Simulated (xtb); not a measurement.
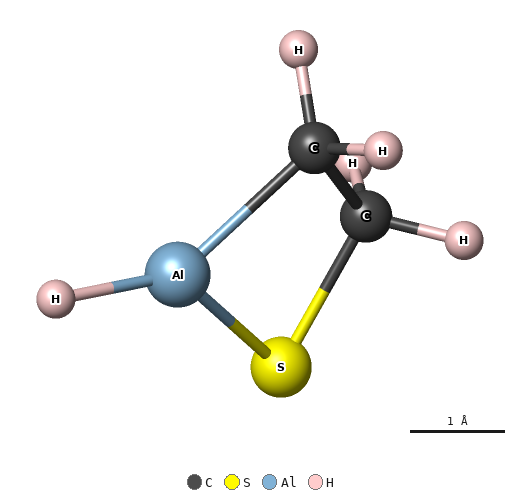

*The input geometry (ball-and-stick view, seen at a tilt). Sticks mark near contacts.*

Calculation of the molecule and its ions of C$_{2}$H$_{5}$AlS

The run: calculation of the molecule and its ions of C$_{2}$H$_{5}$AlS, SMILES [CH2]1C[S][AlH]1. Method and program: GFN2-xTB, GBSA solvent dmso (xtb 6.7.1).

The geometry was optimised with GFN2-xTB.

The input (mol.xyz)
```
9
C2H5AlS
C     -0.44590000     0.49116000    -0.54433000
C      0.67322000    -0.57883000    -0.55377000
S      1.21212000    -0.95943000     1.20025000
Al    -0.53884000     0.33864000     1.45279000
H     -1.26247000     0.20360000    -1.21129000
H     -0.05737000     1.44002000    -0.93192000
H      1.56877000    -0.25985000    -1.08072000
H      0.33535000    -1.52153000    -0.97994000
H     -1.39628000     0.79992000     2.63192000
```

File xtb.inp
```
$chrg 0
$spin 0
$end
```

Launch command:
```bash
xtb mol.xyz --gbsa dmso --gfn 2 --vipea --cma --json -I xtb.inp -P 1 | tee run.log
```

What the program printed
```
* xtb version 6.7.1
   ID    Z sym.   atoms
    1    6 C      1, 2
    2   16 S      3
    3   13 Al     4
    4    1 H      5-9

           -------------------------------------------------
          |                Calculation Setup                |
           -------------------------------------------------

          program call               : xtb mol.xyz --gbsa dmso --gfn 2 --vipea --cma --json -I xtb.inp -P 1
          coordinate file            : mol.xyz
          omp threads                :                     1

molecular fragmentation (1/2 indicates fragments):
111111122
# atoms in fragment 1/2:     7     2
 fragment masses (1/2) :       86.09        2.02
CMA distance (Bohr)    :   1.631
constraining FC (au)   :  0.0500

           -------------------------------------------------
          |                 G F N 2 - x T B                 |
           -------------------------------------------------

      * Hamiltonian:
        H0-scaling (s, p, d)           1.850000    2.230000    2.230000
        zeta-weighting                 0.500000
      * Dispersion:
        s8                             2.700000
        a1                             0.520000
        a2                             5.000000
        s9                             5.000000
      * Repulsion:
        kExp                           1.500000    1.000000
        rExp                           1.000000
      * Coulomb:
        alpha                          2.000000
        third order                    shell-resolved
        anisotropic                    true
        a3                             3.000000
        a5                             4.000000
        cn-shift                       1.200000
        cn-exp                         4.000000
        max-rad                        5.000000

      * Solvation model:               GBSA
        Solvent                        dmso
        Parameter file                 internal GFN2-xTB/GBSA
        Dielectric constant                4.6680E+01
        Reference state                gsolv [1 M gas/solution]
        Free energy shift                  5.1617E-03 Eh       3.2390E+00 kcal/mol
        Temperature                        2.9815E+02 K
        Density                            1.1000E+00 kg/L
        Solvent mass                       7.8130E+01 g/mol
        Interaction kernel             Still
        Born radius scaling (c1)           1.6395E+00
        Born radii integrator          GBOBC
        Born offset                        2.2292E-03 a0       4.2127E-03 AA
        H-bond correction              true
        Ion screening                  false
        Surface tension                    1.0000E-05 Eh       1.5569E+01 dyn/cm
        Grid points                               230 per atom

          ...................................................
          :                      SETUP                      :
          :.................................................:
          :  # basis functions                  33          :
          :  # atomic orbitals                  31          :
          :  # shells                           15          :
          :  # electrons                        22          :
          :  max. iterations                   250          :
          :  Hamiltonian                  GFN2-xTB          :
          :  restarted?                      false          :
          :  GBSA solvation                   true          :
          :  PC potential                    false          :
          :  electronic temp.          300.0000000     K    :
          :  accuracy                    1.0000000          :
          :  -> integral cutoff          0.2500000E+02      :
          :  -> integral neglect         0.1000000E-07      :
          :  -> SCF convergence          0.1000000E-05 Eh   :
          :  -> wf. convergence          0.1000000E-03 e    :
          :  Broyden damping             0.4000000          :
          :  net charge                          0          :
          :  unpaired electrons                  0          :
          ...................................................

 iter      E             dE          RMSdq      gap      omega  full diag
   1    -11.1802541 -0.111803E+02  0.157E+01    3.94       0.0  T
   2    -11.2440103 -0.637561E-01  0.899E+00    3.33       1.0  T
   3    -11.2454087 -0.139845E-02  0.389E+00    3.36       1.0  T
   4    -11.2532847 -0.787592E-02  0.739E-01    3.25       1.0  T
   5    -11.2537527 -0.468067E-03  0.698E-01    3.31       1.0  T
   6    -11.2539573 -0.204573E-03  0.185E-01    3.31       1.0  T
   7    -11.2539700 -0.126601E-04  0.760E-02    3.29       1.0  T
   8    -11.2539746 -0.466659E-05  0.549E-02    3.31       1.0  T
   9    -11.2539807 -0.612153E-05  0.284E-02    3.31       1.2  T
  10    -11.2539811 -0.360532E-06  0.133E-02    3.30       2.5  T
  11    -11.2539815 -0.416120E-06  0.411E-03    3.31       8.1  T
  12    -11.2539816 -0.501572E-07  0.146E-03    3.31      22.8  T
  13    -11.2539816 -0.519173E-08  0.324E-04    3.31     102.8  T
  14    -11.2539816 -0.154005E-09  0.830E-05    3.31     401.6  T

   *** convergence criteria satisfied after 14 iterations ***

         #    Occupation            Energy/Eh            Energy/eV
      -------------------------------------------------------------
         1        2.0000           -0.7029101             -19.1272
       ...           ...                  ...                  ...
         5        2.0000           -0.5136390             -13.9768
         6        2.0000           -0.4836429             -13.1606
         7        2.0000           -0.4662892             -12.6884
         8        2.0000           -0.4517354             -12.2923
         9        2.0000           -0.4110816             -11.1861
        10        2.0000           -0.3859343             -10.5018
        11        2.0000           -0.3772975             -10.2668 (HOMO)
        12                         -0.2558312              -6.9615 (LUMO)
        13                         -0.2201750              -5.9913
        14                         -0.2058364              -5.6011
        15                         -0.1865709              -5.0769
        16                         -0.1018430              -2.7713
       ...                                ...                  ...
        31                          1.2103599              32.9356
      -------------------------------------------------------------
                  HL-Gap            0.1214663 Eh            3.3053 eV
             Fermi-level           -0.3165644 Eh           -8.6142 eV

 SCC (total)                   0 d,  0 h,  0 min,  0.006 sec
 SCC setup                      ...        0 min,  0.000 sec (  4.542%)
 Dispersion                     ...        0 min,  0.000 sec (  0.519%)
 classical contributions        ...        0 min,  0.000 sec (  0.229%)
 integral evaluation            ...        0 min,  0.001 sec ( 14.966%)
 iterations                     ...        0 min,  0.003 sec ( 51.905%)
 molecular gradient             ...        0 min,  0.002 sec ( 26.569%)
 printout                       ...        0 min,  0.000 sec (  1.098%)

         :::::::::::::::::::::::::::::::::::::::::::::::::::::
         ::                     SUMMARY                     ::
         :::::::::::::::::::::::::::::::::::::::::::::::::::::
         :: total energy             -11.143302623262 Eh    ::
         :: total w/o Gsasa/hb       -11.136151392862 Eh    ::
         :: gradient norm              0.007180832328 Eh/a0 ::
         :: HOMO-LUMO gap              3.305266604221 eV    ::
         ::.................................................::
         :: SCC energy               -11.253978800642 Eh    ::
         :: -> isotropic ES            0.032968646945 Eh    ::
         :: -> anisotropic ES          0.001710763786 Eh    ::
         :: -> anisotropic XC          0.003233075785 Eh    ::
         :: -> dispersion             -0.005190127310 Eh    ::
         :: -> Gsolv                  -0.008772300225 Eh    ::
         ::    -> Gelec               -0.001621069825 Eh    ::
         ::    -> Gsasa               -0.010216915279 Eh    ::
         ::    -> Ghb                 -0.002096053266 Eh    ::
         ::    -> Gshift               0.005161738145 Eh    ::
         :: repulsion energy           0.110676177380 Eh    ::
         :: add. restraining           0.000000000000 Eh    ::
         :: total charge               0.000000000000 e     ::
         :::::::::::::::::::::::::::::::::::::::::::::::::::::

           -------------------------------------------------
          |        vertical delta SCC IP calculation        |
           -------------------------------------------------

 iter      E             dE          RMSdq      gap      omega  full diag
   1    -10.8064622 -0.108065E+02  0.583E+00    3.31       0.0  T
   2    -10.7807417  0.257205E-01  0.446E+00    3.52       1.0  T
   3    -10.8052233 -0.244816E-01  0.432E+00    3.55       1.0  T
   4    -10.8142757 -0.905242E-02  0.396E+00    3.64       1.0  T
   5    -10.8162923 -0.201658E-02  0.357E+00    3.71       1.0  T
   6    -10.7984230  0.178693E-01  0.452E+00    3.72       1.0  T
   7    -10.8101470 -0.117239E-01  0.401E+00    3.83       1.0  T
   8    -10.8190835 -0.893648E-02  0.332E+00    3.86       1.0  T
   9    -10.8255669 -0.648343E-02  0.258E+00    3.88       1.0  T
  10    -10.8302213 -0.465437E-02  0.226E+00    3.85       1.0  T
  11    -10.8306236 -0.402376E-03  0.217E+00    3.85       1.0  T
  12    -10.8377341 -0.711041E-02  0.288E-01    3.89       1.0  T
  13    -10.8369964  0.737625E-03  0.783E-01    3.89       1.0  T
  14    -10.8378152 -0.818733E-03  0.267E-01    3.88       1.0  T
  15    -10.8378928 -0.776609E-04  0.149E-01    3.88       1.0  T
  16    -10.8379250 -0.321641E-04  0.477E-02    3.88       1.0  T
  17    -10.8379285 -0.352093E-05  0.990E-03    3.88       3.4  T
  18    -10.8379287 -0.157791E-06  0.594E-04    3.88      56.1  T
  19    -10.8379287  0.458502E-08  0.183E-03    3.88      18.2  T
  20    -10.8379287 -0.435000E-08  0.573E-04    3.88      58.2  T
     SCC iter.                  ...        0 min,  0.004 sec
     gradient                   ...        0 min,  0.002 sec
------------------------------------------------------------------------
empirical IP shift (eV):    4.8455
delta SCC IP (eV):    6.4759
------------------------------------------------------------------------
           -------------------------------------------------
          |        vertical delta SCC EA calculation        |
           -------------------------------------------------

 iter      E             dE          RMSdq      gap      omega  full diag
   1    -11.3872291 -0.113872E+02  0.150E+01    0.99       0.0  T
   2    -11.4578580 -0.706289E-01  0.104E+01    1.09       1.0  T
   3    -11.4136326  0.442254E-01  0.102E+01    1.10       1.0  T
   4    -11.4677276 -0.540950E-01  0.802E+00    1.09       1.0  T
   5    -11.4705655 -0.283794E-02  0.633E+00    1.14       1.0  T
   6    -11.4751736 -0.460801E-02  0.271E+00    1.15       1.0  T
   7    -11.4838744 -0.870086E-02  0.602E-01    1.20       1.0  T
   8    -11.4845891 -0.714720E-03  0.252E-01    1.18       1.0  T
   9    -11.4846339 -0.447938E-04  0.123E-01    1.19       1.0  T
  10    -11.4846358 -0.187643E-05  0.684E-02    1.18       1.0  T
  11    -11.4846380 -0.219032E-05  0.525E-02    1.18       1.0  T
  12    -11.4846386 -0.560452E-06  0.113E-02    1.18       3.0  T
  13    -11.4846387 -0.133144E-06  0.575E-03    1.18       5.8  T
  14    -11.4846387 -0.939034E-08  0.195E-03    1.18      17.1  T
  15    -11.4846387 -0.637787E-09  0.677E-04    1.18      49.3  T
  16    -11.4846387 -0.242057E-09  0.256E-04    1.18     130.4  T
     SCC iter.                  ...        0 min,  0.003 sec
     gradient                   ...        0 min,  0.001 sec
------------------------------------------------------------------------
empirical EA shift (eV):    4.8455
delta SCC EA (eV):    1.4310
------------------------------------------------------------------------
           -------------------------------------------------
          |                Property Printout                |
           -------------------------------------------------

    * Orbital Energies and Occupations

         #    Occupation            Energy/Eh            Energy/eV
      -------------------------------------------------------------
         1        2.0000           -0.6484552             -17.6454
         2        2.0000           -0.5722029             -15.5704
         3        2.0000           -0.5300096             -14.4223
         4        2.0000           -0.4787255             -13.0268
         5        2.0000           -0.4633167             -12.6075
         6        2.0000           -0.4403780             -11.9833
         7        2.0000           -0.4210164             -11.4564
         8        2.0000           -0.4127938             -11.2327
         9        2.0000           -0.3597681              -9.7898
        10        2.0000           -0.3303907              -8.9904
        11        2.0000           -0.3272640              -8.9053
        12        1.0000           -0.2065522              -5.6206 (HOMO)
        13                         -0.1631906              -4.4406 (LUMO)
        14                         -0.1477338              -4.0200
        15                         -0.1197033              -3.2573
        16                         -0.0460159              -1.2522
        17                         -0.0328798              -0.8947
        18                         -0.0192040              -0.5226
        19                          0.0387461               1.0543
        20                          0.0531045               1.4450
        21                          0.0761182               2.0713
        22                          0.1282080               3.4887
        23                          0.1582354               4.3058
       ...                                ...                  ...
        31                          1.2674996              34.4904
      -------------------------------------------------------------
                  HL-Gap            0.0433616 Eh            1.1799 eV
             Fermi-level           -0.2258897 Eh           -6.1468 eV

     #   Z          covCN         q      C6AA      α(0)
     1   6 C        3.676    -0.184    24.354     7.070
     2   6 C        4.194     0.037    19.866     6.330
     3  16 S        1.823    -0.598   168.476    21.847
     4  13 Al       2.968     0.330    94.248    19.784
     5   1 H        0.924    -0.037     3.779     3.040
     6   1 H        0.924    -0.032     3.684     3.001
     7   1 H        0.925    -0.017     3.362     2.867
     8   1 H        0.925    -0.019     3.407     2.887
     9   1 H        0.885    -0.481   101.940    15.804

 Mol. C6AA /au·bohr⁶  :       2432.879852
 Mol. C8AA /au·bohr⁸  :      86872.266516
 Mol. α(0) /au        :         82.630340

Wiberg/Mayer (AO) data.
largest (>0.10) Wiberg bond orders for each atom

 ---------------------------------------------------------------------------
     #   Z sym  total        # sym  WBO       # sym  WBO       # sym  WBO
 ---------------------------------------------------------------------------
     1   6 C    3.817 --     2 C    1.019     5 H    0.951     6 H    0.946
                             4 Al   0.820
     2   6 C    3.981 --     1 C    1.019     8 H    0.987     7 H    0.985
                             3 S    0.907
     3  16 S    2.032 --     4 Al   1.016     2 C    0.907
     4  13 Al   2.715 --     3 S    1.016     1 C    0.820     9 H    0.718
     5   1 H    0.999 --     1 C    0.951
     6   1 H    0.999 --     1 C    0.946
     7   1 H    1.000 --     2 C    0.985
     8   1 H    1.000 --     2 C    0.987
     9   1 H    0.767 --     4 Al   0.718
 ---------------------------------------------------------------------------

Topologies differ in total number of bonds
Writing topology from bond orders to xtbtopo.mol

molecular dipole:
                 x           y           z       tot (Debye)
 q only:        2.916       1.157      -0.041
   full:        3.563       1.097      -0.019       9.477
molecular quadrupole (traceless):
                xx          xy          yy          xz          yz          zz
 q only:       -7.382      -4.626      -5.437       0.433       0.953      12.819
  q+dip:      -11.388      -1.412      -4.371       0.096       0.872      15.759
   full:      -10.244      -1.495      -2.798       0.107       0.925      13.042

           -------------------------------------------------
          | TOTAL ENERGY              -11.373959751360 Eh   |
          | GRADIENT NORM               0.062349476266 Eh/α |
          | HOMO-LUMO GAP               1.179929273574 eV   |
           -------------------------------------------------

------------------------------------------------------------------------
------------------------------------------------------------------------
 total:
 *  cpu-time:     0 d,  0 h,  0 min,  0.025 sec
 * ratio c/w:     1.000 speedup
 SCF:
 *  cpu-time:     0 d,  0 h,  0 min,  0.018 sec
 * ratio c/w:     1.000 speedup
```

Standard error
```
normal termination of xtb
```

Summary

```tsv
quantity	value
outcome	converged
electrons treated	22
total energy	−11.143303 hartree
dispersion energy	−0.005190 hartree
solvation energy	−0.008772 hartree
basis functions	33
hardware	1 thread of Intel Xeon @ 2.90GHz (Ice Lake), 16 GiB of memory available, shared host
peak memory	0.072 GiB
```
